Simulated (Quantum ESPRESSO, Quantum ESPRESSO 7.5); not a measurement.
# 1T-NiI2, 1 layer: vacuum convergence

Wanted: the cheapest sound input for 1T-NiI2, 1 layer, from a series that sets result against time.

Calculated with Quantum ESPRESSO 7.5; plane-wave DFT, PBE, GBRV ultrasoft pseudopotentials.

## Step 1: Set-up

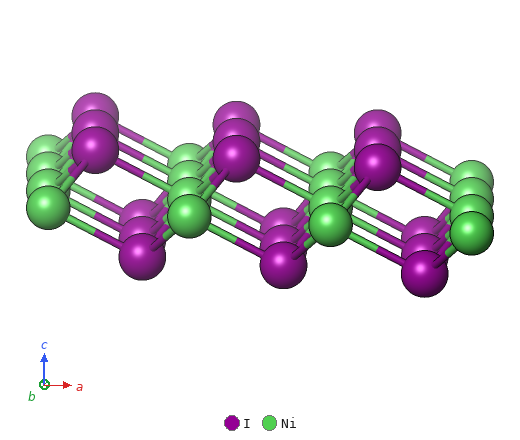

Start, viewed nearly edge on; iodine purple, nickel green. 3×3×1 cells are drawn. Some periodic images of atoms are drawn too.

The cell holds 3 atoms: 2 I and 1 Ni. Cell: a = 3.970 Å, b = 3.970 Å, c = 26.403 Å, α = 90.0°, β = 90.0°, γ = 120.0°. It derives from NiI2. Vacuum lies along c.

## Step 2: Self-consistent run: 24 Å of vacuum

The first run is the reference of the series.

c0.in reads:

```
&control
  prefix = 'c0'
  outdir = './out'
  pseudo_dir = './pseudo'
  calculation = 'scf'
  tprnfor = .true.
/
&system
  ibrav = 0
  nat = 3
  ntyp = 2
  ecutwfc = 40
  ecutrho = 200
  occupations = 'smearing'
  smearing = 'fd'
  degauss = 0.004
  nspin = 2
  starting_magnetization(2) = 0.33
/
&electrons
  conv_thr = 1e-07
  mixing_beta = 0.4
  electron_maxstep = 120
  mixing_mode = 'local-TF'
/
ATOMIC_SPECIES
  I   126.9045  i_pbe_v1.uspp.F.UPF
  Ni  58.6934  ni_pbe_v1.4.uspp.F.UPF
CELL_PARAMETERS angstrom
  3.97000000000000 0.00000000000000 0.00000000000000
  -1.98500000000000 3.43812085302422 0.00000000000000
  0.00000000000000 0.00000000000000 26.40342311436556
ATOMIC_POSITIONS crystal
  I   0.666666666667 0.333333333333 0.454486524267
  Ni  0.000000000000 0.000000000000 0.500000000000
  I   0.333333333333 0.666666666667 0.545513475733
K_POINTS automatic
  6 6 1 0 0 0
```

Run with:

```
OMP_NUM_THREADS=1 mpirun -n 4 pw.x -nk 2 -in c0.in > c0.out
```

The log of the run:

```text
Program PWSCF v.7.5 starts
[citation notice left out]

     Parallel version (MPI & OpenMP), running on       4 processor cores
     Number of MPI processes:                 4
     Threads/MPI process:                     1

     MPI processes distributed on     1 nodes
[...]
Current dimensions of program PWSCF are:
     Max number of different atomic species (ntypx) = 10
     Max number of k-points (npk) =  40000
     Max angular momentum in pseudopotentials (lmaxx) =  4
     Message from routine setup:
     using ibrav=0 with symmetry is DISCOURAGED, use correct ibrav instead

     K-points division:     npool     =       2
     R & G space division:  proc/nbgrp/npool/nimage =       2
     Subspace diagonalization in iterative solution of the eigenvalue problem:
     a serial algorithm will be used

     Parallelization info
     --------------------
     sticks:   dense  smooth     PW     G-vecs:    dense   smooth      PW
     Min         384     312     93                58038    41409    6709
     Max         385     313     94                58059    41412    6726
     Sum         769     625    187               116097    82821   13435

     Using Slab Decomposition

     bravais-lattice index     =            0
     lattice parameter (alat)  =       7.5022  a.u.
     unit-cell volume          =    2432.0275 (a.u.)^3
     number of atoms/cell      =            3
     number of atomic types    =            2
     number of electrons       =        32.00
     number of Kohn-Sham states=           20
     kinetic-energy cutoff     =      40.0000  Ry
     charge density cutoff     =     200.0000  Ry
     scf convergence threshold =      1.0E-07
     mixing beta               =       0.4000
     number of iterations used =            8  local-TF  mixing
     Exchange-correlation=  SLA  PW   PBX  PBC
                           (   1   4   3   4   0   0   0)

     celldm(1)=   7.502213  celldm(2)=   0.000000  celldm(3)=   0.000000
     celldm(4)=   0.000000  celldm(5)=   0.000000  celldm(6)=   0.000000

     crystal axes: (cart. coord. in units of alat)
               a(1) = (   1.000000   0.000000   0.000000 )
               a(2) = (  -0.500000   0.866025   0.000000 )
               a(3) = (   0.000000   0.000000   6.650736 )

     reciprocal axes: (cart. coord. in units 2 pi/alat)
               b(1) = (  1.000000  0.577350 -0.000000 )
               b(2) = (  0.000000  1.154701  0.000000 )
               b(3) = (  0.000000 -0.000000  0.150359 )

     PseudoPot. # 1 for I  read from file:
     ./pseudo/i_pbe_v1.uspp.F.UPF
     Pseudo is Ultrasoft + core correction, Zval =  7.0
     Generated by new atomic code, or converted to UPF format
     Using radial grid of  893 points,  6 beta functions with:
                l(1) =   0
                l(2) =   0
                l(3) =   1
                l(4) =   1
                l(5) =   2
                l(6) =   2
     Q(r) pseudized with  8 coefficients,  rinner =    1.500   1.500   1.500
                                                       1.500   1.500

     PseudoPot. # 2 for Ni read from file:
     ./pseudo/ni_pbe_v1.4.uspp.F.UPF
     Pseudo is Ultrasoft + core correction, Zval = 18.0
     Generated by new atomic code, or converted to UPF format
     Using radial grid of  865 points,  6 beta functions with:
                l(1) =   0
                l(2) =   0
                l(3) =   1
                l(4) =   1
                l(5) =   2
                l(6) =   2
     Q(r) pseudized with 10 coefficients,  rinner =    0.980   0.980   0.980
                                                       0.980   0.980

     atomic species   valence    mass     pseudopotential
     I                 7.00   126.90450     I ( 1.00)
     Ni               18.00    58.69340     Ni( 1.00)

     Starting magnetic structure
     atomic species   magnetization
     I               0.000
     Ni              0.330

     12 Sym. Ops., with inversion, found

   Cartesian axes

     site n.     atom                  positions (alat units)
         1        I      tau(   1) = (   0.5000000   0.2886751   3.0226700  )
         2        Ni     tau(   2) = (   0.0000000   0.0000000   3.3253682  )
         3        I      tau(   3) = (  -0.0000000   0.5773503   3.6280663  )

     number of k points=     7  Fermi-Dirac smearing, width (Ry)=  0.0040
                       cart. coord. in units 2pi/alat
        k(    1) = (   0.0000000   0.0000000   0.0000000), wk =   0.0277778
        k(    2) = (   0.0000000   0.1924501   0.0000000), wk =   0.1666667
        k(    3) = (   0.0000000   0.3849002   0.0000000), wk =   0.1666667
        k(    4) = (   0.0000000  -0.5773503   0.0000000), wk =   0.0833333
        k(    5) = (   0.1666667   0.2886751   0.0000000), wk =   0.1666667
        k(    6) = (   0.1666667   0.4811252   0.0000000), wk =   0.3333333
        k(    7) = (   0.3333333   0.5773503   0.0000000), wk =   0.0555556

     Dense  grid:   116097 G-vectors     FFT dimensions: (  36,  36, 225)

     Smooth grid:    82821 G-vectors     FFT dimensions: (  32,  32, 216)

     Estimated max dynamical RAM per process >     163.40 MB

     Estimated total dynamical RAM >     596.92 MB

     Check: negative core charge=   -0.000003
     Generating pointlists ...
     new r_m :   0.2689 (alat units)  2.0174 (a.u.) for type    1
     new r_m :   0.2689 (alat units)  2.0174 (a.u.) for type    2

     Initial potential from superposition of free atoms

     starting charge      29.9998, renormalised to      32.0000

     negative rho (up, down):  1.175E-03 5.769E-04
     Starting wfcs are   21 randomized atomic wfcs

     total cpu time spent up to now is        2.5 secs

     per-process dynamical memory:    64.4 Mb

     Self-consistent Calculation

     iteration #  1     ecut=    40.00 Ry     beta= 0.40
     Davidson diagonalization with overlap
     ethr =  1.00E-02,  avg # of iterations =  7.6

     negative rho (up, down):  4.732E-02 5.727E-03

     total cpu time spent up to now is        6.6 secs

     total energy              =    -469.85814684 Ry
     estimated scf accuracy    <      41.10807032 Ry

     total magnetization       =     1.27 Bohr mag/cell
     absolute magnetization    =     2.02 Bohr mag/cell

     iteration #  2     ecut=    40.00 Ry     beta= 0.40
[...]
negative rho (up, down):  3.182E-02 6.052E-03

[...]
total energy              =    -474.45973334 Ry
     estimated scf accuracy    <       1.33132505 Ry

[...]
negative rho (up, down):  3.522E-03 7.066E-03

[...]
total energy              =    -474.54320137 Ry
     estimated scf accuracy    <       0.03999134 Ry

     total magnetization       =     1.98 Bohr mag/cell
     absolute magnetization    =     2.08 Bohr mag/cell

     iteration #  5     ecut=    40.00 Ry     beta= 0.40
[...]
negative rho (up, down):  2.315E-03 2.774E-03

[...]
total energy              =    -474.54746280 Ry
     estimated scf accuracy    <       0.00489140 Ry

     total magnetization       =     1.93 Bohr mag/cell
     absolute magnetization    =     2.03 Bohr mag/cell

     iteration #  6     ecut=    40.00 Ry     beta= 0.40
[...]
negative rho (up, down):  1.833E-03 1.801E-03

[...]
total energy              =    -474.54787493 Ry
     estimated scf accuracy    <       0.00115428 Ry

     total magnetization       =     1.95 Bohr mag/cell
     absolute magnetization    =     2.05 Bohr mag/cell

     iteration #  7     ecut=    40.00 Ry     beta= 0.40
[...]
negative rho (up, down):  1.252E-04 5.873E-04

[...]
total energy              =    -474.54776578 Ry
     estimated scf accuracy    <       0.00071175 Ry

     total magnetization       =     1.96 Bohr mag/cell
     absolute magnetization    =     2.05 Bohr mag/cell

     iteration #  8     ecut=    40.00 Ry     beta= 0.40
[...]
negative rho (up, down):  1.624E-05 3.181E-04

[...]
total energy              =    -474.54789358 Ry
     estimated scf accuracy    <       0.00018119 Ry

     total magnetization       =     1.96 Bohr mag/cell
     absolute magnetization    =     2.06 Bohr mag/cell

     iteration #  9     ecut=    40.00 Ry     beta= 0.40
[...]
negative rho (up, down):  4.349E-04 7.528E-04

[...]
total energy              =    -474.54792906 Ry
     estimated scf accuracy    <       0.00015284 Ry

     total magnetization       =     1.96 Bohr mag/cell
     absolute magnetization    =     2.05 Bohr mag/cell

     iteration # 10     ecut=    40.00 Ry     beta= 0.40
[...]
negative rho (up, down):  3.976E-04 9.579E-04

[...]
total energy              =    -474.54792723 Ry
     estimated scf accuracy    <       0.00012961 Ry

     total magnetization       =     1.96 Bohr mag/cell
     absolute magnetization    =     2.05 Bohr mag/cell

     iteration # 11     ecut=    40.00 Ry     beta= 0.40
[...]
negative rho (up, down):  7.856E-04 1.528E-03

[...]
total energy              =    -474.54792468 Ry
     estimated scf accuracy    <       0.00006917 Ry

     total magnetization       =     1.96 Bohr mag/cell
     absolute magnetization    =     2.05 Bohr mag/cell

     iteration # 12     ecut=    40.00 Ry     beta= 0.40
[...]
negative rho (up, down):  1.141E-03 1.802E-03

[...]
total energy              =    -474.54793623 Ry
     estimated scf accuracy    <       0.00003986 Ry

     total magnetization       =     1.96 Bohr mag/cell
     absolute magnetization    =     2.05 Bohr mag/cell

     iteration # 13     ecut=    40.00 Ry     beta= 0.40
[...]
negative rho (up, down):  7.043E-04 1.490E-03

[...]
total energy              =    -474.54794518 Ry
     estimated scf accuracy    <       0.00003166 Ry

     total magnetization       =     1.96 Bohr mag/cell
     absolute magnetization    =     2.06 Bohr mag/cell

     iteration # 14     ecut=    40.00 Ry     beta= 0.40
[...]
negative rho (up, down):  5.980E-04 1.479E-03

[...]
total energy              =    -474.54795141 Ry
     estimated scf accuracy    <       0.00000182 Ry

     total magnetization       =     1.96 Bohr mag/cell
     absolute magnetization    =     2.05 Bohr mag/cell

     iteration # 15     ecut=    40.00 Ry     beta= 0.40
[...]
negative rho (up, down):  3.971E-04 1.417E-03

[...]
total energy              =    -474.54795281 Ry
     estimated scf accuracy    <       0.00000077 Ry

     total magnetization       =     1.96 Bohr mag/cell
     absolute magnetization    =     2.05 Bohr mag/cell

     iteration # 16     ecut=    40.00 Ry     beta= 0.40
[...]
negative rho (up, down):  3.777E-04 1.394E-03

     Magnetic moment per site  (integrated on atomic sphere of radius R)
     atom   1 (R=0.269)  charge=  3.7213  magn=  0.2386
     atom   2 (R=0.269)  charge= 16.8499  magn=  1.1189
     atom   3 (R=0.269)  charge=  3.7213  magn=  0.2386

[...]
End of self-consistent calculation

 ------ SPIN UP ------------

          k = 0.0000 0.0000 0.0000 ( 10331 PWs)   bands (ev):

  -106.4375 -66.9231 -66.9231 -66.6460 -17.1202 -15.0554  -7.2942  -6.8612
    -6.8612  -4.7921  -4.7921  -4.0428  -3.7254  -3.7254  -3.6997  -2.3303
    -2.3303   1.4355   1.4967   2.2606

          k = 0.0000 0.1925 0.0000 ( 10457 PWs)   bands (ev):

  -106.4375 -66.9235 -66.9233 -66.6461 -16.8880 -15.0304  -7.2133  -7.1493
    -6.7854  -5.4753  -5.0700  -4.5264  -4.0021  -3.9429  -3.3148  -2.9513
    -2.2633   1.7590   2.2099   2.3359

          k = 0.0000 0.3849 0.0000 ( 10401 PWs)   bands (ev):

  -106.4375 -66.9238 -66.9234 -66.6460 -16.2888 -15.0695  -8.1123  -7.2550
    -6.5583  -6.0056  -5.6217  -4.7178  -4.4886  -4.4479  -3.8976  -2.7428
    -2.1568   0.8738   2.6483   3.2399

          k = 0.0000-0.5774 0.0000 ( 10374 PWs)   bands (ev):

  -106.4375 -66.9238 -66.9234 -66.6460 -15.7827 -15.2683  -8.7302  -7.3493
    -6.2642  -6.0516  -5.8443  -4.7044  -4.6728  -4.5964  -4.5547  -2.5346
    -2.1155   0.5621   2.7507   3.7136

          k = 0.1667 0.2887 0.0000 ( 10415 PWs)   bands (ev):

  -106.4375 -66.9237 -66.9234 -66.6460 -16.4696 -15.0331  -7.5093  -7.3866
    -6.7903  -6.0703  -5.6562  -4.6259  -4.3777  -4.1956  -3.4465  -2.7165
    -2.6769   1.9076   2.7075   3.0303

          k = 0.1667 0.4811 0.0000 ( 10350 PWs)   bands (ev):

  -106.4375 -66.9238 -66.9234 -66.6460 -15.8511 -15.1882  -8.4086  -7.4547
    -6.9283  -6.0465  -5.7758  -4.9125  -4.6524  -4.4309  -4.1425  -2.6645
    -2.4302   1.5540   3.4824   3.7774

[...]
the Fermi energy is    -2.0008 ev

!    total energy              =    -474.54795310 Ry
     estimated scf accuracy    <       0.00000005 Ry
     smearing contrib. (-TS)   =      -0.00060675 Ry
     internal energy E=F+TS    =    -474.54734635 Ry

     The total energy is F=E-TS. E is the sum of the following terms:
     one-electron contribution =   -1983.28276968 Ry
     hartree contribution      =     992.86505788 Ry
     xc contribution           =    -132.63045185 Ry
     ewald contribution        =     648.50081730 Ry

     total magnetization       =     1.96 Bohr mag/cell
     absolute magnetization    =     2.05 Bohr mag/cell

     convergence has been achieved in  16 iterations

     negative rho (up, down):  3.777E-04 1.394E-03

     Forces acting on atoms (cartesian axes, Ry/au):

     atom    1 type  1   force =     0.00000000    0.00000000   -0.10598313
     atom    2 type  2   force =     0.00000000    0.00000000    0.00000000
     atom    3 type  1   force =    -0.00000000   -0.00000000    0.10598313

     Total force =     0.149883     Total SCF correction =     0.000229

[...]
=------------------------------------------------------------------------------=
   JOB DONE.
=------------------------------------------------------------------------------=
```

Run time: 47 s. Hardware: 4 MPI ranks of AMD EPYC 7R43, shared host; peak memory 0.81 GiB; 3.1 min of CPU time.

This step gave:

```
free energy             : -6456.5538 eV
energy at zero smearing : -6456.5497 eV
Fermi energy            : -2.001 eV
magnetization           : 1.96 μB
absolute magnetization  : 2.05 μB
site moments            : 0.2386, 1.119, 0.2386 μB
```

The program's own clock; routines nest. Time by routine:

| routine | wall time (s) | calls |
| --- | --- | --- |
| PWSCF | 46 | 1 |
| electrons | 42.46 | 1 |
| c_bands | 17.75 | 16 |
| cegterg | 13.39 | 112 |
| sum_band | 10.89 | 16 |
| h_psi | 10.6 | 553 |
| fftw | 9.77 | 13730 |
| vloc_psi | 9.18 | 553 |
| newd | 6.86 | 17 |
| mix_rho | 4.94 | 16 |
| ffts | 3.05 | 1911 |
| v_of_rho | 2.41 | 17 |
| init_run | 2.24 | 1 |
| fft | 1.45 | 438 |

The run needed 16 iterations to bring the estimated error under 1e-07 Ry; the largest force on any atom, held or free, is 2.72 eV/Å, so this geometry is far from relaxed and its levels are not those of the real material. The cell keeps a moment of 2.0 μB.

## Step 3: Electrostatic potential

plot_num = 11 writes the bare and Hartree potential. It leaves out exchange and correlation, which fade slowly, so it flattens close to the surface.

c0.pot.in reads:

```
&inputpp
  prefix = 'c0'
  outdir = './out'
  filplot = 'c0.pot.dat'
  plot_num = 11
/
```

Run with:

```
OMP_NUM_THREADS=1 mpirun -n 4 pp.x -in c0.pot.in > c0.pot.out
```

The log of the run:

```text
[banner, memory and clock lines left out]
Program POST-PROC v.7.5 starts

          URL

     ./out/c0.save/

     IMPORTANT: XC functional enforced from input :
     Exchange-correlation= PBE
                           (   1   4   3   4   0   0   0)
     Any further DFT definition will be discarded
     Please, verify this is what you really want

     Check: negative core charge=   -0.000003

     negative rho (up, down):  3.777E-04 1.394E-03

     Calling punch_plot, plot_num =  11
     Writing data to file  c0.pot.dat
     Message from routine chdens:
     namelist plot not found or invalid, exiting

Note: The following floating-point exceptions are signalling: IEEE_DENORMAL
Note: The following floating-point exceptions are signalling: IEEE_DENORMAL
Note: The following floating-point exceptions are signalling: IEEE_DENORMAL
```

Run time: 3 s. Hardware: 4 MPI ranks; peak memory 0.23 GiB.

Numbers from this step:

- potential in the middle of the vacuum, over the Fermi level: 4.811 eV

Electrostatic potential energy of an electron; zero at the Fermi level. Table of potential energy, planar mean by z:

| z (Å) | potential energy, planar mean (eV) |
| --- | --- |
| 0 | 4.81 |
| 2 | 4.81 |
| 4 | 4.81 |
| 6 | 4.81 |
| 8 | 4.81 |
| 10 | 4.63 |
| 12 | -14.3 |
| 14 | -11.7 |
| 16 | 4.22 |
| 18 | 4.81 |
| 20 | 4.81 |
| 22 | 4.81 |
| 24 | 4.81 |
| 26 | 4.81 |

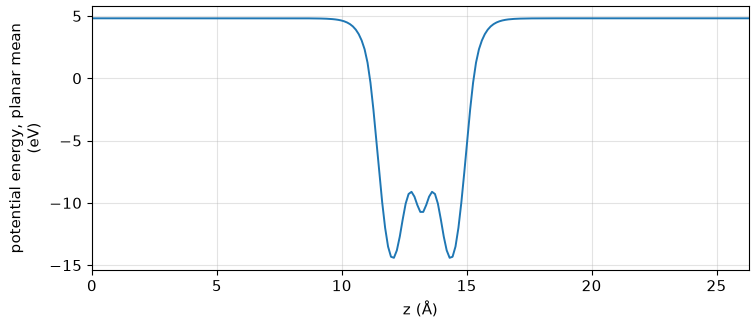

Potential energy, planar mean against z.

Inside the slab this potential holds the local part of the pseudopotentials, which can be repulsive at the nuclei; only its value in the vacuum has a meaning of its own.

(Continued in part 2 of 3.)

[Logs are printed without paths, hosts, clocks, repeated set-up lines and the standing remarks that a program may print on its own settings, such as how far it seeks lower states.]

[Hosts, paths, dates, database ids (printed as entryN), source tags and the programs' standing remarks are cut or masked in the printed files.]

[Maps of the electrostatic potential energy from the unnamed code leave out the sawtooth potential of an applied field or a dipole correction, so their vacuum need not be flat; planar profiles and work functions include it.]
